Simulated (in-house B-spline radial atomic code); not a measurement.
**Dy²¹⁺: excited configurations in jj coupling**

Wanted: excitation energies of Dy²¹⁺ as differences of total energies (ΔSCF).

Method: Dirac-Hartree-Fock, average of configuration, Fermi nucleus, basis-set limit. Code: in-house B-spline radial atomic code version 1.

### 1 Starting point

| Property | Result |
| --- | --- |
| element | dysprosium (Z = 66) |
| charge | +21 |
| electrons | 45 |
| configuration | 1s2 2s2 2p6 3s2 3p6 3d10 4s2 4p6 4d-4 4d+5 |
| Hamiltonian | Dirac-Coulomb |
| nucleus | Fermi, rms radius 5.222 fm |

In configurations, a minus sign after the shell means j = l − 1/2 and a plus sign j = l + 1/2; the count of electrons follows.

Input settings:

```ini
Z = 66
electrons = 45.0
configuration = 1s2 2s2 2p6 3s2 3p6 3d10 4s2 4p6 4d-4 4d+5
hamiltonian = dirac
method = hf
spin_polarised = False
nucleus = fermi
rms_radius = 5.2218
mass_number = 164
atomic_mass = 163.929180819
speed_of_light = 137.035999084
```

The reference is known from an earlier run: -11993.532417 hartree in all. Up to eight levels, counted from the top:

```tsv
orbital	occupation	energy (eV)	<r> (bohr)
3p3/2	4	-2303.89	0.2357
3d3/2	4	-1958.54	0.2084
3d5/2	6	-1921.04	0.2128
4s1/2	2	-985.25	0.5066
4p1/2	2	-901.29	0.5113
4p3/2	4	-855.26	0.5339
4d3/2	4	-714.43	0.5414
4d5/2	5	-705.45	0.5484
```

### 2 1s2 2s2 2p6 3s2 3p6 3d-3 3d+6 4s2 4p6 4d-4 4d+5 7g+1

The settings differ from step 1 so:

```diff
@@ -2,3 +2,3 @@
 electrons = 45.0
-configuration = 1s2 2s2 2p6 3s2 3p6 3d10 4s2 4p6 4d-4 4d+5
+configuration = 1s2 2s2 2p6 3s2 3p6 3d-3 3d+6 4s2 4p6 4d-4 4d+5 7g+1
 hamiltonian = dirac
```

From the run's result record (rounded, not every field):

```text
{
  "status": "converged",
  "scf [iteration, energy, orbital gradient]": [
    [1, -11878.2107175, 2.66],
    [2, -11924.1844818, 0.854],
    [3, -11926.6818717, 0.309],
    [4, -11927.0364404, 0.117],
    [5, -11927.091864, 0.0296],
    [6, -11927.0954298, 0.000795],
    [7, -11927.0954334, 1.94e-05],
    [8, -11927.0954334, 6.38e-07]
  ],
  "energy [hartree]": {"total": -11927.0954334, "kinetic": 13102.2362638, "nuclear": -28330.6131013, "coulomb": 3531.99974731, "exact_exchange": -230.718343273},
  "breit [hartree]": {"gaunt": 12.79895, "retardation": -1.347565, "frequency_dependence": -0.1863353},
  "qed [hartree]": {"self_energy": 9.106156, "uehling": -1.513777, "wichmann_kroll": 0.05026324},
  "recoil [hartree]": 0.02593965,
  "total_with_corrections [hartree]": -11908.1618019,
  "orbitals [hartree, bohr; first row names the columns]": [
    ["name", "occ", "eps", "<r>"],
    ["1s1/2", 2.0, -2013.7754, 0.021115],
    ["2s1/2", 2.0, -360.9718, 0.089116],
    ["2p1/2", 2.0, -343.67556, 0.074415],
    ["2p3/2", 4.0, -314.32434, 0.081451],
    ["3s1/2", 2.0, -101.06226, 0.23168],
    ["3p1/2", 2.0, -93.424145, 0.22165],
    ["3p3/2", 4.0, -87.310137, 0.2342],
    ["3d3/2", 3.0, -74.843401, 0.20827],
    ["3d5/2", 6.0, -73.494568, 0.21084],
    ["4s1/2", 2.0, -37.668703, 0.50003],
    ["4p1/2", 2.0, -34.564519, 0.50376],
    ["4p3/2", 4.0, -32.830261, 0.52556],
    ["4d3/2", 4.0, -27.618845, 0.52891],
    ["4d5/2", 5.0, -27.318411, 0.53635],
    ["7g9/2", 1.0, -5.1053267, 2.7539]
  ],
  "sum_r [bohr^k]": {"-1": 429.2664, "1": 16.08955, "2": 14.96907},
  "energy_minus_base [hartree]": 66.4369834,
  "energy_minus_base_with_corrections [hartree]": 66.3683236
}
```

Wall time 1.1 s (1 thread, shared host).

energy_minus_base is the energy less that of the reference run.

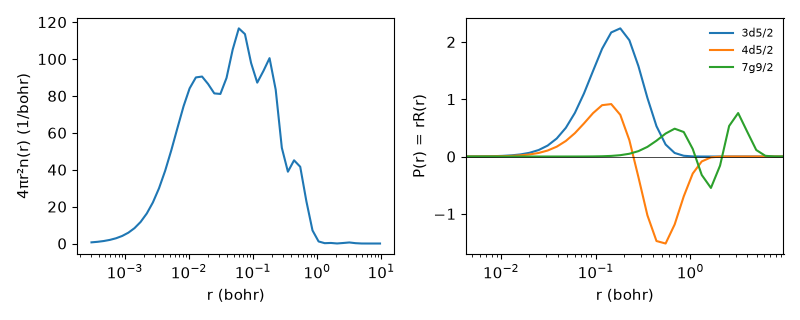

Radial density (left) and the radial functions of 3d5/2, 4d5/2, 7g9/2 (right).

Clear maxima of the radial density (full grid of the record): 0.016, 0.060, 0.18, 0.44, 1.6, 3.2 bohr.

### 3 1s2 2s2 2p6 3s2 3p6 3d10 4s2 4p-2 4p+3 4d-4 4d+5 5d+1

The settings differ from step 2 so:

```diff
@@ -2,3 +2,3 @@
 electrons = 45.0
-configuration = 1s2 2s2 2p6 3s2 3p6 3d-3 3d+6 4s2 4p6 4d-4 4d+5 7g+1
+configuration = 1s2 2s2 2p6 3s2 3p6 3d10 4s2 4p-2 4p+3 4d-4 4d+5 5d+1
 hamiltonian = dirac
```

Results of the run:

```text
{
  "status": "converged",
  "scf [iteration, energy, orbital gradient]": [
    [1, -11934.2514865, 2.89],
    [2, -11973.0980607, 0.724],
    [3, -11975.6462725, 0.254],
    [4, -11975.9893084, 0.096],
    [5, -11976.0387824, 0.0284],
    [6, -11976.0426568, 0.000925],
    [7, -11976.0426623, 2.53e-05],
    [8, -11976.0426623, 1.14e-06],
    [9, -11976.0426623, 6.46e-08]
  ],
  "energy [hartree]": {"total": -11976.0426623, "kinetic": 13151.0146658, "nuclear": -28505.1026733, "coulomb": 3612.28693342, "exact_exchange": -234.241588172},
  "breit [hartree]": {"gaunt": 12.85327, "retardation": -1.349896, "frequency_dependence": -0.183631},
  "qed [hartree]": {"self_energy": 9.095385, "uehling": -1.513005, "wichmann_kroll": 0.05023685},
  "recoil [hartree]": 0.02591602,
  "total_with_corrections [hartree]": -11957.0643869,
  "orbitals [hartree, bohr; first row names the columns]": [
    ["name", "occ", "eps", "<r>"],
    ["1s1/2", 2.0, -2011.0296, 0.021114],
    ["2s1/2", 2.0, -358.17882, 0.089159],
    ["2p1/2", 2.0, -340.97438, 0.074476],
    ["2p3/2", 4.0, -311.46518, 0.0815],
    ["3s1/2", 2.0, -99.186744, 0.23275],
    ["3p1/2", 2.0, -91.701148, 0.22273],
    ["3p3/2", 4.0, -85.391131, 0.23592],
    ["3d3/2", 4.0, -72.743676, 0.20829],
    ["3d5/2", 6.0, -71.361959, 0.21263],
    ["4s1/2", 2.0, -36.62832, 0.50444],
    ["4p1/2", 2.0, -33.641005, 0.50872],
    ["4p3/2", 3.0, -31.962173, 0.53059],
    ["4d3/2", 4.0, -26.768419, 0.53721],
    ["4d5/2", 5.0, -26.379868, 0.54399],
    ["5d5/2", 1.0, -13.885974, 1.082]
  ],
  "sum_r [bohr^k]": {"-1": 431.9101, "1": 14.22799, "2": 7.519595},
  "energy_minus_base [hartree]": 17.4897545,
  "energy_minus_base_with_corrections [hartree]": 17.4657385
}
```

Run time: 0.72 s. Hardware: 1 thread, shared host.

### 4 Run with 1s2 2s2 2p6 3s2 3p6 3d-3 3d+6 4s2 4p6 4d-3 4d+6 6f-1

The settings differ from step 3 so:

```diff
@@ -2,3 +2,3 @@
 electrons = 45.0
-configuration = 1s2 2s2 2p6 3s2 3p6 3d10 4s2 4p-2 4p+3 4d-4 4d+5 5d+1
+configuration = 1s2 2s2 2p6 3s2 3p6 3d-3 3d+6 4s2 4p6 4d-3 4d+6 6f-1
 hamiltonian = dirac
```

Results of the run:

```text
{
  "status": "converged",
  "scf [iteration, energy, orbital gradient]": [
    [1, -11880.7367888, 4.62],
    [2, -11922.728279, 2.53],
    [3, -11929.1174528, 0.406],
    [4, -11929.5910407, 0.103],
    [5, -11929.6572415, 0.0919],
    [6, -11929.661631, 0.0205],
    [7, -11929.6620311, 0.00589],
    [8, -11929.6620632, 0.00075],
    [9, -11929.6620655, 0.000198],
    [10, -11929.6620656, 2.14e-05],
    [11, -11929.6620656, 8.32e-06],
    [12, -11929.6620656, 8.24e-07],
    [13, -11929.6620656, 2.13e-07]
  ],
  "energy [hartree]": {"total": -11929.6620656, "kinetic": 13104.1330619, "nuclear": -28343.6536622, "coulomb": 3540.57423093, "exact_exchange": -230.715696224},
  "breit [hartree]": {"gaunt": 12.79246, "retardation": -1.347773, "frequency_dependence": -0.1865022},
  "qed [hartree]": {"self_energy": 9.106886, "uehling": -1.513766, "wichmann_kroll": 0.05026289},
  "recoil [hartree]": 0.02593831,
  "total_with_corrections [hartree]": -11910.7345627,
  "orbitals [hartree, bohr; first row names the columns]": [
    ["name", "occ", "eps", "<r>"],
    ["1s1/2", 2.0, -2013.5767, 0.021115],
    ["2s1/2", 2.0, -360.7626, 0.089115],
    ["2p1/2", 2.0, -343.43227, 0.074408],
    ["2p3/2", 4.0, -314.13669, 0.081452],
    ["3s1/2", 2.0, -100.85109, 0.23169],
    ["3p1/2", 2.0, -93.203472, 0.22164],
    ["3p3/2", 4.0, -87.104942, 0.23425],
    ["3d3/2", 3.0, -70.931661, 0.19746],
    ["3d5/2", 6.0, -73.312213, 0.21051],
    ["4s1/2", 2.0, -37.485795, 0.50022],
    ["4p1/2", 2.0, -34.246131, 0.50413],
    ["4p3/2", 4.0, -32.715001, 0.52564],
    ["4d3/2", 3.0, -31.160873, 0.53931],
    ["4d5/2", 6.0, -27.146198, 0.53694],
    ["6f5/2", 1.0, -7.8327837, 1.8369]
  ],
  "sum_r [bohr^k]": {"-1": 429.4639, "1": 15.18185, "2": 10.17371},
  "energy_minus_base [hartree]": 63.8703512,
  "energy_minus_base_with_corrections [hartree]": 63.7955628
}
```

It took 1 s on 1 thread, shared host.

### 5 Configuration 1s2 2s2 2p6 3s2 3p6 3d10 4s2 4p-1 4p+4 4d-3 4d+6 8g+1

The settings differ from step 4 so:

```diff
@@ -2,3 +2,3 @@
 electrons = 45.0
-configuration = 1s2 2s2 2p6 3s2 3p6 3d-3 3d+6 4s2 4p6 4d-3 4d+6 6f-1
+configuration = 1s2 2s2 2p6 3s2 3p6 3d10 4s2 4p-1 4p+4 4d-3 4d+6 8g+1
 hamiltonian = dirac
```

Results of the run:

```text
{
  "status": "converged",
  "scf [iteration, energy, orbital gradient]": [
    [1, -11921.9192653, 2.48],
    [2, -11961.6285583, 0.695],
    [3, -11963.8359135, 0.245],
    [4, -11964.1425344, 0.0852],
    [5, -11964.1891766, 0.0271],
    [6, -11964.1923952, 0.000819],
    [7, -11964.1923992, 1.42e-05],
    [8, -11964.1923992, 6.68e-07],
    [9, -11964.1923992, 3.47e-08]
  ],
  "energy [hartree]": {"total": -11964.1923992, "kinetic": 13134.873058, "nuclear": -28443.5552612, "coulomb": 3578.41866519, "exact_exchange": -233.928861168},
  "breit [hartree]": {"gaunt": 12.82511, "retardation": -1.348956, "frequency_dependence": -0.1861357},
  "qed [hartree]": {"self_energy": 9.098576, "uehling": -1.512775, "wichmann_kroll": 0.05022802},
  "recoil [hartree]": 0.02593255,
  "total_with_corrections [hartree]": -11945.2404171,
  "orbitals [hartree, bohr; first row names the columns]": [
    ["name", "occ", "eps", "<r>"],
    ["1s1/2", 2.0, -2011.9419, 0.021114],
    ["2s1/2", 2.0, -359.03644, 0.089153],
    ["2p1/2", 2.0, -341.75999, 0.07448],
    ["2p3/2", 4.0, -312.36522, 0.081487],
    ["3s1/2", 2.0, -99.976576, 0.23264],
    ["3p1/2", 2.0, -92.414121, 0.22294],
    ["3p3/2", 4.0, -86.215799, 0.23549],
    ["3d3/2", 4.0, -73.479175, 0.20854],
    ["3d5/2", 6.0, -72.195562, 0.21216],
    ["4s1/2", 2.0, -37.299326, 0.50379],
    ["4p1/2", 1.0, -34.271552, 0.50744],
    ["4p3/2", 4.0, -32.661915, 0.52973],
    ["4d3/2", 3.0, -27.293805, 0.53594],
    ["4d5/2", 6.0, -27.122078, 0.5425],
    ["8g9/2", 1.0, -3.8987151, 3.759]
  ],
  "sum_r [bohr^k]": {"-1": 430.9776, "1": 16.9115, "2": 22.24811},
  "energy_minus_base [hartree]": 29.3400176,
  "energy_minus_base_with_corrections [hartree]": 29.2897084
}
```

Wall time 1.1 s (1 thread, shared host).

### 6 1s2 2s2 2p6 3s2 3p6 3d10 4s2 4p6 4d-3 4d+5 5s1

The settings differ from step 5 so:

```diff
@@ -2,3 +2,3 @@
 electrons = 45.0
-configuration = 1s2 2s2 2p6 3s2 3p6 3d10 4s2 4p-1 4p+4 4d-3 4d+6 8g+1
+configuration = 1s2 2s2 2p6 3s2 3p6 3d10 4s2 4p6 4d-3 4d+5 5s1
 hamiltonian = dirac
```

Results of the run:

```text
{
  "status": "converged",
  "scf [iteration, energy, orbital gradient]": [
    [1, -11943.9062567, 2.48],
    [2, -11982.339063, 0.692],
    [3, -11984.6569155, 0.241],
    [4, -11984.9730725, 0.0834],
    [5, -11985.0196659, 0.0272],
    [6, -11985.0231308, 0.000845],
    [7, -11985.0231345, 1.64e-05],
    [8, -11985.0231345, 4.02e-07]
  ],
  "energy [hartree]": {"total": -11985.0231345, "kinetic": 13162.0273905, "nuclear": -28529.3162665, "coulomb": 3617.24202762, "exact_exchange": -234.976286085},
  "breit [hartree]": {"gaunt": 12.87601, "retardation": -1.354093, "frequency_dependence": -0.1854974},
  "qed [hartree]": {"self_energy": 9.108938, "uehling": -1.514558, "wichmann_kroll": 0.050288},
  "recoil [hartree]": 0.02595419,
  "total_with_corrections [hartree]": -11966.0160983,
  "orbitals [hartree, bohr; first row names the columns]": [
    ["name", "occ", "eps", "<r>"],
    ["1s1/2", 2.0, -2010.7783, 0.021115],
    ["2s1/2", 2.0, -358.08484, 0.08916],
    ["2p1/2", 2.0, -340.8257, 0.074479],
    ["2p3/2", 4.0, -311.37385, 0.081497],
    ["3s1/2", 2.0, -99.108058, 0.23267],
    ["3p1/2", 2.0, -91.591652, 0.22268],
    ["3p3/2", 4.0, -85.32154, 0.23556],
    ["3d3/2", 4.0, -72.604934, 0.20864],
    ["3d5/2", 6.0, -71.271345, 0.21262],
    ["4s1/2", 2.0, -36.658192, 0.50427],
    ["4p1/2", 2.0, -33.445765, 0.50907],
    ["4p3/2", 4.0, -31.857047, 0.53131],
    ["4d3/2", 3.0, -26.676577, 0.53735],
    ["4d5/2", 5.0, -26.358392, 0.54444],
    ["5s1/2", 1.0, -17.693153, 0.95306]
  ],
  "sum_r [bohr^k]": {"-1": 432.277, "1": 14.09795, "2": 7.21281},
  "energy_minus_base [hartree]": 8.50928234,
  "energy_minus_base_with_corrections [hartree]": 8.51402713
}
```

It took 0.64 s on 1 thread, shared host.

### 7 1s2 2s2 2p6 3s2 3p6 3d10 4s2 4p6 4d-3 4d+6

The settings differ from step 6 so:

```diff
@@ -2,3 +2,3 @@
 electrons = 45.0
-configuration = 1s2 2s2 2p6 3s2 3p6 3d10 4s2 4p6 4d-3 4d+5 5s1
+configuration = 1s2 2s2 2p6 3s2 3p6 3d10 4s2 4p6 4d-3 4d+6
 hamiltonian = dirac
```

Results of the run:

```text
{
  "status": "converged",
  "scf [iteration, energy, orbital gradient]": [
    [1, -11952.2532455, 2.34],
    [2, -11990.6030298, 0.689],
    [3, -11992.8642643, 0.241],
    [4, -11993.1738948, 0.0828],
    [5, -11993.2200807, 0.0271],
    [6, -11993.2234031, 0.000766],
    [7, -11993.2234065, 1.73e-05],
    [8, -11993.2234065, 5.82e-07]
  ],
  "energy [hartree]": {"total": -11993.2234065, "kinetic": 13168.1009993, "nuclear": -28568.7521436, "coulomb": 3644.96063097, "exact_exchange": -237.532893216},
  "breit [hartree]": {"gaunt": 12.87533, "retardation": -1.35496, "frequency_dependence": -0.1855963},
  "qed [hartree]": {"self_energy": 9.098132, "uehling": -1.512831, "wichmann_kroll": 0.0502318},
  "recoil [hartree]": 0.02593224,
  "total_with_corrections [hartree]": -11974.2271689,
  "orbitals [hartree, bohr; first row names the columns]": [
    ["name", "occ", "eps", "<r>"],
    ["1s1/2", 2.0, -2010.0943, 0.021115],
    ["2s1/2", 2.0, -357.35804, 0.089168],
    ["2p1/2", 2.0, -340.09538, 0.074481],
    ["2p3/2", 4.0, -310.6652, 0.081504],
    ["3s1/2", 2.0, -98.457916, 0.23283],
    ["3p1/2", 2.0, -90.944242, 0.22281],
    ["3p3/2", 4.0, -84.688904, 0.23574],
    ["3d3/2", 4.0, -71.944968, 0.20881],
    ["3d5/2", 6.0, -70.644727, 0.21245],
    ["4s1/2", 2.0, -36.215845, 0.50653],
    ["4p1/2", 2.0, -32.994976, 0.51142],
    ["4p3/2", 4.0, -31.503928, 0.53367],
    ["4d3/2", 3.0, -26.24552, 0.54106],
    ["4d5/2", 6.0, -25.94288, 0.54852]
  ],
  "sum_r [bohr^k]": {"-1": 432.8745, "1": 13.74459, "2": 6.60767},
  "energy_minus_base [hartree]": 0.309010301,
  "energy_minus_base_with_corrections [hartree]": 0.302956617
}
```

Run time: 0.53 s. Hardware: 1 thread, shared host.

### 8 All configurations in order

| net move | configuration | energy above the reference (eV) | with Breit, QED, recoil (eV) | largest <r> (bohr) |
| --- | --- | --- | --- | --- |
| 4d3/2 → 4d5/2 | 1s2 2s2 2p6 3s2 3p6 3d10 4s2 4p6 4d-3 4d+6 | 8.409 | 8.244 | 0.549 |
| 4d3/2 → 5s | 1s2 2s2 2p6 3s2 3p6 3d10 4s2 4p6 4d-3 4d+5 5s1 | 231.55 | 231.68 | 0.953 |
| 4p3/2 → 5d5/2 | 1s2 2s2 2p6 3s2 3p6 3d10 4s2 4p-2 4p+3 4d-4 4d+5 5d+1 | 475.92 | 475.27 | 1.08 |
| 4d3/2, 4p1/2 → 4d5/2, 8g9/2 | 1s2 2s2 2p6 3s2 3p6 3d10 4s2 4p-1 4p+4 4d-3 4d+6 8g+1 | 798.38 | 797.01 | 3.76 |
| 3d3/2, 4d3/2 → 4d5/2, 6f5/2 | 1s2 2s2 2p6 3s2 3p6 3d-3 3d+6 4s2 4p6 4d-3 4d+6 6f-1 | 1738.00 | 1735.97 | 1.84 |
| 3d3/2 → 7g9/2 | 1s2 2s2 2p6 3s2 3p6 3d-3 3d+6 4s2 4p6 4d-4 4d+5 7g+1 | 1807.84 | 1805.97 | 2.75 |

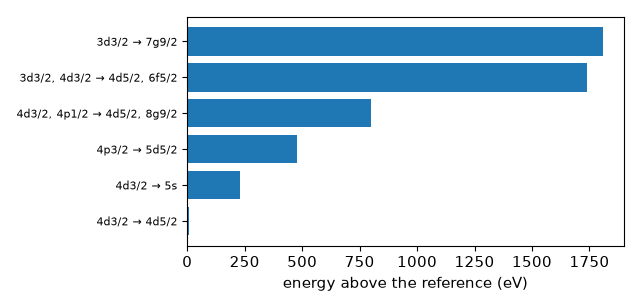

Energy of each configuration above the reference.

At the bottom stands 4d3/2 → 4d5/2 (8.409 eV), at the top 3d3/2 → 7g9/2 (1807.84 eV). Koopmans' estimate of the ionisation threshold is 705.45 eV; 3 configurations exceed it by over 2 % and could autoionise. Two partly filled shells share a symmetry and can mix in the average, which may lower the energy, for: 4p3/2 → 5d5/2; 3d3/2, 4d3/2 → 4d5/2, 6f5/2. These are averages over configurations, without correlation, not spectroscopic levels.
